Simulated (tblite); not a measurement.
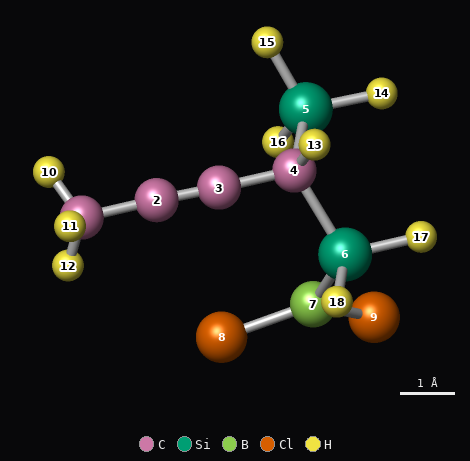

**Figure 1.** The structure as given in the input (ball-and-stick view, seen at a tilt; atoms are numbered from 1 in the order of the input). Bond lengths as drawn: B–Cl 1.84 Å, B–Si 1.95 Å, C–C 1.21 to 1.47 Å, C–H 1.10 to 1.12 Å, C–Si 1.85 to 1.87 Å and H–Si 1.46 to 1.48 Å.

# Geometry relaxation, with input and output: C4H9BCl2Si2

C4H9BCl2Si2, computed with GFN2-xTB geometry optimisation, gas phase (tblite 0.8.0).

It belongs to a series of runs on one base structure; here: H on C replaced by propynyl.

Input
```
{"job": {"kind": "relax", "xc": "GFN2-xTB", "basis": "xTB"}, "charge": 0, "multiplicity": 1}
C     -2.202500    -2.517700     0.324400
C     -1.473000    -1.261300     0.478000
C     -0.842600    -0.241300     0.622400
C     -0.101500     1.016700     0.768900
Si    -0.392800     2.112500    -0.695500
Si     1.722000     0.639100     0.956100
B      2.435300    -0.282500    -0.602000
Cl     1.788100    -1.938300    -1.066300
Cl     3.742200     0.512500    -1.623800
H     -3.115500    -2.332600    -0.292200
H     -2.523000    -2.895600     1.319500
H     -1.568400    -3.269800    -0.170800
H     -0.458100     1.533200     1.700200
H      0.375000     3.360300    -0.543700
H     -1.828000     2.435200    -0.803400
H      0.043900     1.428500    -1.915100
H      2.454500     1.909600     1.135800
H      1.935700    -0.202600     2.149100
```

The first line tells a small driver script what to run in tblite; the rest is the geometry in Å.

Launched with:
```bash
OMP_NUM_THREADS=1 python <driver script> task.json out
```

What the program printed
```
step      E/eV     max force
  0    -732.36352    1.925
  1    -732.57823    1.418
  2    -732.66269    2.992
  3    -732.67838    2.766
  4    -732.72716    0.390
  5    -732.73654    0.316
  6    -732.75249    0.309
  7    -732.75646    0.268
  8    -732.76305    0.139
  9    -732.76536    0.139
 10    -732.76861    0.185
 11    -732.77059    0.180
 12    -732.77215    0.111
 13    -732.77325    0.101
 14    -732.77420    0.090
 15    -732.77494    0.072
 16    -732.77542    0.055
 17    -732.77576    0.055
 18    -732.77615    0.062
 19    -732.77659    0.063
 20    -732.77704    0.050
 21    -732.77748    0.056
 22    -732.77795    0.080
 23    -732.77841    0.083
 24    -732.77881    0.053
 25    -732.77913    0.042
 26    -732.77943    0.040
 27    -732.77979    0.066
 28    -732.78011    0.061
 29    -732.78031    0.032
 30    -732.78044    0.026
 31    -732.78059    0.034
 32    -732.78079    0.043
 33    -732.78096    0.032
 34    -732.78106    0.021
 35    -732.78110    0.018
 36    -732.78115    0.023
 37    -732.78123    0.031
 38    -732.78134    0.027
 39    -732.78145    0.029
 40    -732.78154    0.020
 41    -732.78161    0.018
 42    -732.78169    0.021
 43    -732.78177    0.021
 44    -732.78185    0.022
 45    -732.78193    0.021
 46    -732.78201    0.023
 47    -732.78211    0.029
 48    -732.78221    0.024
 49    -732.78230    0.018
 50    -732.78236    0.015
 51    -732.78239    0.016
 52    -732.78242    0.015
 53    -732.78245    0.015
 54    -732.78250    0.021
 55    -732.78256    0.022
 56    -732.78261    0.018
 57    -732.78265    0.017
 58    -732.78270    0.017
 59    -732.78277    0.026
 60    -732.78285    0.027
 61    -732.78291    0.017
 62    -732.78295    0.014
 63    -732.78298    0.014
 64    -732.78301    0.014
 65    -732.78304    0.014
 66    -732.78307    0.012
 67    -732.78309    0.012
 68    -732.78312    0.015
 69    -732.78318    0.025
 70    -732.78329    0.031
 71    -732.78341    0.028
 72    -732.78349    0.022
 73    -732.78354    0.018
 74    -732.78357    0.019
 75    -732.78362    0.020
 76    -732.78367    0.021
 77    -732.78371    0.016
 78    -732.78374    0.011
 79    -732.78375    0.011
 80    -732.78377    0.012
 81    -732.78380    0.016
 82    -732.78383    0.016
 83    -732.78386    0.012
 84    -732.78389    0.010
 85    -732.78391    0.014
 86    -732.78393    0.018
 87    -732.78395    0.018
 88    -732.78397    0.011
 89    -732.78398    0.008
```

Trajectory as extended XYZ (Å, eV, eV/Å), 6 of the 90 frames kept, from step=0 to step=89
```
18
Properties=species:S:1:pos:R:3:forces:R:3 step=0 energy=-732.36352
C    -2.2025   -2.5177    0.3244   -0.4040   0.2450   0.0360
C    -1.4730   -1.2613    0.4780    0.3090   0.2810   0.0880
C    -0.8426   -0.2413    0.6224   -0.1890  -0.0810   0.0330
C    -0.1015    1.0167    0.7689   -1.1200  -0.7340   1.3370
Si   -0.3928    2.1125   -0.6955   -0.4430   0.9520  -1.0470
Si    1.7220    0.6391    0.9561    1.0940  -0.1120   0.4190
B     2.4353   -0.2825   -0.6020    0.5830  -0.9160  -1.5890
Cl    1.7881   -1.9383   -1.0663    0.8270   1.6560   0.2470
Cl    3.7422    0.5125   -1.6238   -1.3130  -1.0220   0.8490
H    -3.1155   -2.3326   -0.2922    0.6480  -0.2210   0.4000
H    -2.5230   -2.8956    1.3195    0.2300   0.1930  -0.6050
H    -1.5684   -3.2698   -0.1708   -0.2620   0.2880   0.1960
H    -0.4581    1.5332    1.7002    0.1840  -0.4400  -0.6400
H     0.3750    3.3603   -0.5437   -0.0850  -0.1190   0.0180
H    -1.8280    2.4352   -0.8034    0.1620  -0.0460   0.0120
H     0.0439    1.4285   -1.9151   -0.0070  -0.0220  -0.0170
H     2.4545    1.9096    1.1358   -0.1290  -0.0270   0.1670
H     1.9357   -0.2026    2.1491   -0.0870   0.1240   0.0970
18
Properties=species:S:1:pos:R:3:forces:R:3 step=18 energy=-732.77615
C    -2.1953   -2.4900    0.3277    0.0010  -0.0060   0.0000
C    -1.4556   -1.2545    0.4865    0.0020  -0.0140  -0.0070
C    -0.8416   -0.2328    0.6275    0.0070  -0.0130  -0.0050
C    -0.0958    0.9932    0.7708   -0.0270   0.0100  -0.0310
Si   -0.4265    2.1337   -0.7303    0.0030  -0.0020  -0.0020
Si    1.7759    0.6063    0.9881   -0.0110  -0.0150  -0.0330
B     2.4609   -0.3239   -0.6306   -0.0110   0.0080   0.0100
Cl    1.8618   -1.8596   -1.1236   -0.0060   0.0140   0.0220
Cl    3.6522    0.3958   -1.6491   -0.0240  -0.0030   0.0110
H    -3.0846   -2.3241   -0.2812    0.0060   0.0100  -0.0030
H    -2.5036   -2.8744    1.3002    0.0060   0.0100   0.0080
H    -1.5692   -3.2370   -0.1610    0.0060   0.0060  -0.0050
H    -0.4463    1.4968    1.6765    0.0330   0.0080  -0.0040
H     0.3436    3.3641   -0.5438   -0.0050   0.0210  -0.0030
H    -1.8532    2.4431   -0.8306   -0.0100  -0.0170   0.0150
H     0.0136    1.4422   -1.9446   -0.0050  -0.0010  -0.0230
H     2.4292    1.8991    1.2337    0.0440   0.0330   0.0130
H     1.9257   -0.1719    2.2254   -0.0090  -0.0490   0.0370
18
Properties=species:S:1:pos:R:3:forces:R:3 step=36 energy=-732.78115
C    -2.1786   -2.4809    0.3248    0.0050   0.0020  -0.0010
C    -1.4314   -1.2496    0.4757    0.0060   0.0140   0.0020
C    -0.8190   -0.2270    0.6162   -0.0060   0.0100  -0.0030
C    -0.0771    1.0029    0.7541   -0.0080   0.0100   0.0000
Si   -0.4329    2.1354   -0.7473   -0.0010   0.0010   0.0090
Si    1.7859    0.5964    1.0102   -0.0030  -0.0060  -0.0220
B     2.4542   -0.3287   -0.6135   -0.0100   0.0030  -0.0090
Cl    1.8384   -1.8627   -1.0885    0.0060  -0.0070   0.0050
Cl    3.6096    0.3969   -1.6672   -0.0100  -0.0050   0.0030
H    -3.0685   -2.3089   -0.2814   -0.0020  -0.0030  -0.0020
H    -2.4846   -2.8566    1.3013   -0.0010  -0.0060   0.0000
H    -1.5593   -3.2331   -0.1639    0.0050  -0.0060  -0.0030
H    -0.4315    1.5123    1.6554    0.0100  -0.0010   0.0010
H     0.3084    3.3852   -0.5690   -0.0020   0.0030   0.0010
H    -1.8711    2.4034   -0.8091    0.0030   0.0000  -0.0060
H    -0.0061    1.4663   -1.9790    0.0050  -0.0100   0.0080
H     2.4718    1.8673    1.2871    0.0030   0.0100   0.0100
H     1.8831   -0.2123    2.2358   -0.0010  -0.0100   0.0080
18
Properties=species:S:1:pos:R:3:forces:R:3 step=53 energy=-732.78245
C    -2.1613   -2.4738    0.3202    0.0020   0.0070   0.0010
C    -1.4264   -1.2353    0.4747    0.0010   0.0020   0.0050
C    -0.8259   -0.2067    0.6237   -0.0010  -0.0050  -0.0060
C    -0.0790    1.0205    0.7611   -0.0090  -0.0100   0.0070
Si   -0.4347    2.1427   -0.7469    0.0050  -0.0080   0.0110
Si    1.7796    0.5876    1.0112   -0.0070  -0.0010  -0.0110
B     2.4379   -0.3367   -0.6172   -0.0110  -0.0020   0.0030
Cl    1.8458   -1.8898   -1.0610    0.0040   0.0010   0.0030
Cl    3.5654    0.3942   -1.6957   -0.0060   0.0030  -0.0040
H    -3.0526   -2.3103   -0.2867    0.0050  -0.0030   0.0010
H    -2.4646   -2.8541    1.2961    0.0010  -0.0050  -0.0070
H    -1.5336   -3.2193   -0.1690   -0.0020   0.0070   0.0040
H    -0.4246    1.5307    1.6649    0.0010   0.0040  -0.0060
H     0.2903    3.4027   -0.5791    0.0090   0.0040   0.0050
H    -1.8741    2.3970   -0.8270   -0.0040  -0.0010  -0.0010
H     0.0098    1.4545   -1.9613    0.0040   0.0030  -0.0130
H     2.4786    1.8465    1.3106    0.0060   0.0020   0.0000
H     1.8608   -0.2442    2.2231    0.0010   0.0040   0.0080
18
Properties=species:S:1:pos:R:3:forces:R:3 step=71 energy=-732.78341
C    -2.1480   -2.4753    0.3162    0.0000  -0.0010   0.0000
C    -1.4263   -1.2308    0.4829   -0.0040  -0.0080  -0.0090
C    -0.8330   -0.1977    0.6283    0.0020  -0.0050   0.0000
C    -0.0825    1.0268    0.7645   -0.0060   0.0070  -0.0040
Si   -0.4204    2.1500   -0.7457    0.0030   0.0080  -0.0270
Si    1.7715    0.5807    1.0188    0.0240  -0.0060   0.0070
B     2.4101   -0.3511   -0.6136   -0.0200  -0.0030   0.0140
Cl    1.8553   -1.9268   -1.0242    0.0040   0.0030   0.0090
Cl    3.4696    0.4087   -1.7392    0.0080   0.0040  -0.0110
H    -3.0380   -2.3170   -0.2942    0.0080  -0.0040   0.0070
H    -2.4514   -2.8694    1.2866    0.0020   0.0060  -0.0080
H    -1.5082   -3.2083   -0.1765   -0.0090   0.0040   0.0030
H    -0.4280    1.5462    1.6622   -0.0060  -0.0050   0.0240
H     0.3051    3.4090   -0.5640   -0.0130  -0.0070   0.0050
H    -1.8607    2.3968   -0.8456    0.0160   0.0060   0.0030
H     0.0433    1.4716   -1.9594   -0.0060   0.0000   0.0000
H     2.4859    1.8346    1.3061   -0.0050  -0.0050   0.0000
H     1.8469   -0.2414    2.2386    0.0020   0.0080  -0.0120
18
Properties=species:S:1:pos:R:3:forces:R:3 step=89 energy=-732.78398
C    -2.1430   -2.4784    0.3100    0.0000   0.0010  -0.0020
C    -1.4216   -1.2326    0.4689    0.0000  -0.0030   0.0040
C    -0.8286   -0.1999    0.6190   -0.0060   0.0000   0.0010
C    -0.0831    1.0269    0.7643   -0.0030  -0.0020  -0.0010
Si   -0.4109    2.1569   -0.7444    0.0000   0.0000  -0.0020
Si    1.7722    0.5843    1.0243    0.0050  -0.0030  -0.0030
B     2.3945   -0.3570   -0.6076    0.0020   0.0010   0.0000
Cl    1.8645   -1.9497   -0.9801    0.0030  -0.0030   0.0040
Cl    3.4055    0.4104   -1.7737    0.0010  -0.0030  -0.0010
H    -3.0357   -2.3246   -0.2969    0.0000   0.0030   0.0000
H    -2.4420   -2.8669    1.2839    0.0020   0.0010  -0.0040
H    -1.5058   -3.2141   -0.1815    0.0010   0.0010   0.0010
H    -0.4358    1.5384    1.6645    0.0020  -0.0010   0.0010
H     0.3148    3.4129   -0.5473   -0.0030   0.0000  -0.0020
H    -1.8485    2.4116   -0.8547    0.0020   0.0010   0.0080
H     0.0558    1.4816   -1.9582   -0.0010   0.0020  -0.0020
H     2.4877    1.8385    1.3044   -0.0040   0.0030  -0.0010
H     1.8514   -0.2319    2.2467   -0.0030   0.0010  -0.0010
```

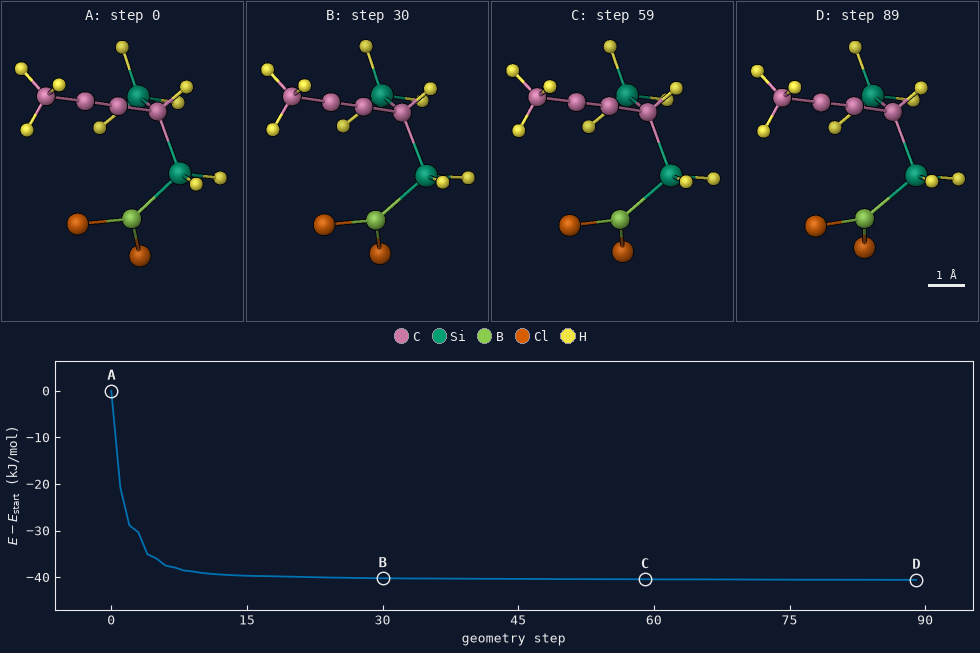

**Figure 2.** Frames of the relaxation (ball-and-stick view, seen at a tilt) above the curves, on which the letters mark them (steps are counted from 0).

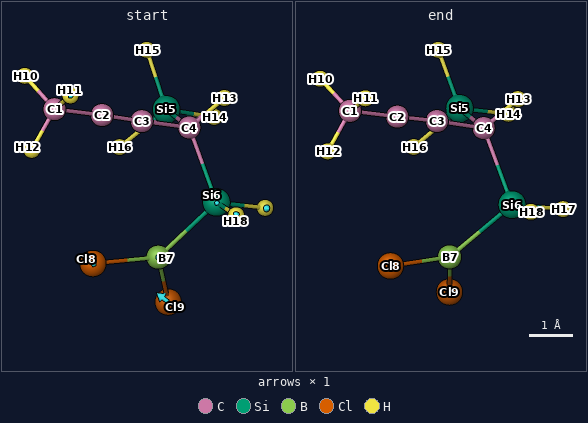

**Figure 3.** Before (left) and after (right) the relaxation, at one scale (ball-and-stick view, seen at a tilt). The teal arrows give the displacements, at true length. Cl9 moves most after the best rigid fit: 0.38 Å. By element the largest moves are Cl 0.38 Å, H 0.19 Å, Si 0.10 Å, B 0.09 Å, C 0.07 Å. Among the contacts that change: B7–Cl8 1.837 → 1.719 Å, C4–Si5 1.852 → 1.913 Å, C4–Si6 1.872 → 1.925 Å, Si6–B7 1.946 → 1.984 Å. Among the angles that change: B7–Si6–H17 108.8° → 114.1°, C4–Si6–B7 111.9° → 107.5°, Si5–C4–Si6 110.6° → 114.0°. The energy falls by 40.6 kJ/mol in 89 geometry steps. Largest force component: 1.7 eV/Å at the start, 0.008 eV/Å at the end. (Atoms are counted from 1 in the order of the input.)

Key numbers

```csv
quantity,value
outcome,converged
total energy,−732.7840 eV
hardware,"1 CPU thread, shared host"
wall time,2.2 s
peak memory,0.18 GiB
```

Hardware: one thread of Intel Xeon at 2.5 GHz. The machine was shared with other jobs.
